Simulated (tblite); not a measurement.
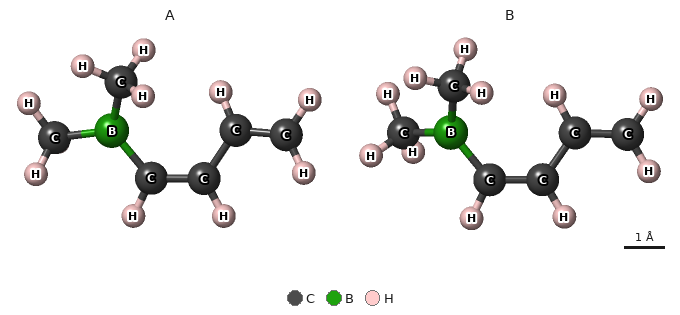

Two geometries of C6H11B, drawn at one scale. One is the start of a relaxation, the other its converged end. Style: ball-and-stick. Shown at a tilt.

Level of theory: GFN2-xTB geometry optimisation, gas phase (tblite). 

Q: Which geometry has the lower energy?

A: Structure B is the relaxed one. The energy falls by 0.257 eV in 120 geometry steps. An H atom moves most after the best rigid fit: 0.86 Å. Largest moves by element: H 0.86 Å, C 0.34 Å, B 0.19 Å. Some distances before and after: C–C 1.480 → 1.443 Å, C–H 1.118 → 1.087 Å, B–C 1.607 → 1.581 Å, B–C 1.572 → 1.551 Å. Among the angles between lasting bonds that change: B–C–H 109.7° → 114.4°, C–C–H 121.0° → 116.6°, B–C–H 109.4° → 113.6°. Groups turn about B–C by about 25°, B–C by about 25°, B–C by about 20°. Cost: 1.1 s on 1 thread of Arm Neoverse N1, on a shared host.
